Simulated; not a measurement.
## Single-point calculation of BNH₃Cl (charge +1)

- system: BNH₃Cl, charge +1, multiplicity 2
- method: B3LYP/6-31G*, UKS

The geometry was optimised with B3LYP/6-31G*.

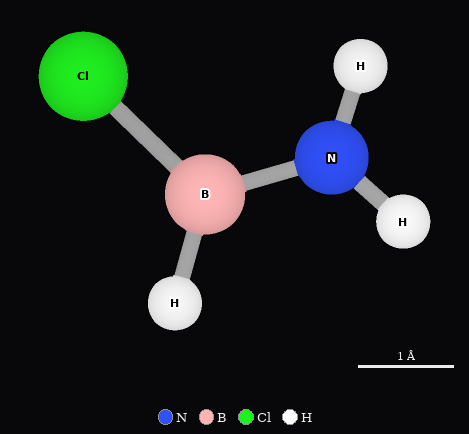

The structure (ball-and-stick view, seen on its broad side).

## The input
```yaml
crystal:
  periodic: [false, false, false]
  atoms:
    - symbol: "N"
      position_ang: [-0.397337, -0.008082, -0.660971]
    - symbol: B
      position_ang: [0.371817, -0.162516, 0.484840]
    - symbol: Cl
      position_ang: [0.536041, 1.198415, 1.632086]
    - symbol: H
      position_ang: [-0.513931, -0.753994, -1.332760]
    - symbol: H
      position_ang: [-0.884581, 0.846578, -0.896826]
    - symbol: H
      position_ang: [0.930289, -1.184501, 0.727631]
basis:
  gaussian:
    orbitals: "6-31G*"
total_charge: 1
magnetization:
  spin_polarized: true
  initial_magnetization: 1
hamiltonian:
  xc: {name: B3LYP}
```

Hardware: 1 thread of Intel Xeon (Granite Rapids), 16 GiB of memory available, shared host.

Launch command:
```bash
dft run job.yaml --threads 1 --pin off --max-ram 3480MiB --events-out events.jsonl --progress --plain --runs-dir runs
```

## Log
```
Functional definition: B3LYP
  name "B3LYP"
  parameter a0 = 0.2
  parameter ax = 0.72
  parameter ac = 0.81
  exchange = (1 - a0 - ax)*slater_x + ax*b88_x + a0*exact_x
  correlation = (1 - ac)*vwn_rpa_c + ac*lyp_c
539 factors; integrals over basis functions are off by at most 6.1e-4 eV
mean field evaluation 1: about -14717.9343 eV, gradient 5.2e1 eV
mean field evaluation 2: about -14691.0379 eV, gradient 8.2e1 eV
mean field evaluation 4: about -14725.7439 eV, gradient 2.3e1 eV
mean field evaluation 8: about -14729.4371 eV, gradient 6.3e-1 eV
mean field evaluation 16: about -14729.5502 eV, gradient 7.5e-3 eV
mean field evaluation 32: about -14729.5502 eV, gradient 1.5e-5 eV
mean field -14729.55019269 eV, -541.3009855335 hartree, gradient 1.9e-6 eV, S^2 0.765926; 3 other end points of the search recorded, 0 dependent functions left out
reference -14729.55035955 eV, -541.3009916657 hartree; 16, 15 occupied and 39, 40 virtual orbitals, 539 factors
Total energy: -14729.55035955 eV, -541.3009916657 hartree
```

## Key numbers

- outcome: converged
- total energy: −541.300992 hartree
- basis functions: 55
- ⟨S²⟩: 0.766
- SCF solution under orbital rotations: stable
- wall time: 2.2 s
- peak memory: 0.14 GiB
